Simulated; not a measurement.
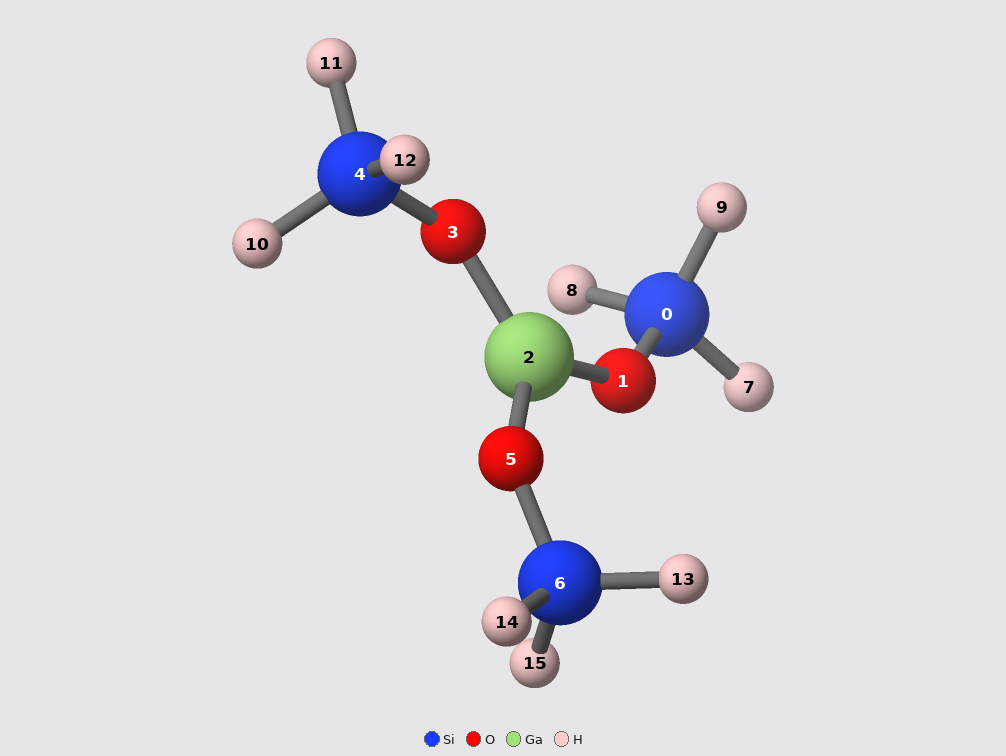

Starting geometry of the run. Atoms are numbered from 0, in the order of the input.

Input:

```yaml
crystal:
  periodic: [false, false, false]
  atoms:
    - {symbol: Si, position_ang: [-3.122722, -0.459314, -0.264141]}
    - {symbol: O, position_ang: [-1.700475, 0.355056, -0.269499]}
    - {symbol: Ga, position_ang: [-0.001296, -0.001659, 0.005265]}
    - {symbol: O, position_ang: [0.499266, -1.636977, 0.411787]}
    - {symbol: Si, position_ang: [1.898529, -2.425091, 0.739188]}
    - {symbol: O, position_ang: [1.197679, 1.277118, -0.126813]}
    - {symbol: Si, position_ang: [1.219844, 2.880202, -0.467360]}
    - {symbol: H, position_ang: [-4.200449, 0.499065, -0.614596]}
    - {symbol: H, position_ang: [-3.104235, -1.564079, -1.260562]}
    - {symbol: H, position_ang: [-3.396420, -1.036985, 1.079344]}
    - {symbol: H, position_ang: [2.833006, -2.346561, -0.415979]}
    - {symbol: H, position_ang: [1.570737, -3.847341, 1.008862]}
    - {symbol: H, position_ang: [2.568888, -1.840537, 1.931943]}
    - {symbol: H, position_ang: [0.397975, 3.641089, 0.512155]}
    - {symbol: H, position_ang: [2.627470, 3.344932, -0.392086]}
    - {symbol: H, position_ang: [0.689408, 3.138482, -1.833308]}
basis:
  gaussian: {orbitals: def2-SVP}
hamiltonian: {xc: {name: revPBE}, dispersion: d4}
md: {timestep: 1 fs, n_steps: 30, ensemble: nvt_nose_hoover, temperature: 300, initial_velocities: maxwell_boltzmann, seed: 203}
```

It was started with:

```sh
dft run in.yaml --threads 2 --pin off --events-out ev --progress --plain --max-ram 32768MiB --backend cuda --devices 0, --max-vram 18GiB
```

Result (its end):

```
mean field -82272.81625415 eV, -3023.4702308223 hartree, gradient 2.1e-5 eV, S^2 0.000000; 1 other end points of the search recorded, 0 dependent functions left out
the calculation of the forces begins
reference -82272.81632481 eV, -3023.4702334189 hartree; 53, 53 occupied and 120, 120 virtual orbitals, 1894 factors
md step    30: t =    30.00 fs  T =   174.7 K  F+E_penalty+E_count = -82273.89317650 eV  E_kin = 0.316104 eV  conserved = -82273.58635185 eV  (32 SCF iters, 3 dispersion substeps)
Total energy: -82273.89324716 eV, -3023.5098095853 hartree
Atom 0 at    -3.168209    -0.482491    -0.317123 Å, force     0.251301     0.169055     0.559791 eV/Å
Atom 1 at    -1.777050     0.459823    -0.303749 Å, force     1.420446    -0.008630     0.299106 eV/Å
Atom 2 at    -0.010522     0.016365     0.050918 Å, force     0.014927    -0.640155    -0.171302 eV/Å
Atom 3 at     0.468594    -1.753597     0.429102 Å, force    -0.679043     1.734083    -0.181273 eV/Å
Atom 4 at     1.965044    -2.472906     0.724782 Å, force    -0.622998     0.311318     0.662400 eV/Å
Atom 5 at     1.334763     1.254700    -0.128807 Å, force    -1.013330    -0.106799    -0.194678 eV/Å
Atom 6 at     1.202245     2.930526    -0.497910 Å, force     0.921891    -1.055010     0.136878 eV/Å
Atom 7 at    -4.333015     0.350309    -0.657551 Å, force    -0.362829     0.449109    -0.136043 eV/Å
Atom 8 at    -3.051736    -1.549933    -1.289169 Å, force     0.073588    -0.797148    -0.803641 eV/Å
Atom 9 at    -3.408769    -1.118986     1.003456 Å, force    -0.063658    -0.100391     0.393212 eV/Å
Atom 10 at     2.651729    -2.521819    -0.575520 Å, force     0.493896    -0.354679    -0.385655 eV/Å
Atom 11 at     1.615660    -3.732390     1.440819 Å, force     0.079625    -0.516112    -0.312019 eV/Å
Atom 12 at     2.803756    -1.795469     1.763316 Å, force     0.190302     0.383452    -0.064704 eV/Å
Atom 13 at     0.760972     3.607873     0.727804 Å, force    -0.393859     0.460764     0.389643 eV/Å
Atom 14 at     2.596662     3.358163    -0.817397 Å, force     0.207495     0.099044     0.029831 eV/Å
Atom 15 at     0.420166     3.263391    -1.708623 Å, force    -0.517754    -0.027904    -0.221546 eV/Å
Dipole moment:    -0.018271     0.097912    -0.028691 e Å
```

Self-consistency was reached.

The run behind this (16 atoms in its input) needed 94 s (wall time) on one NVIDIA H100 GPU, with 2 threads of AMD EPYC 7R13. The host and GPU were shared with other jobs. The program was a development build.
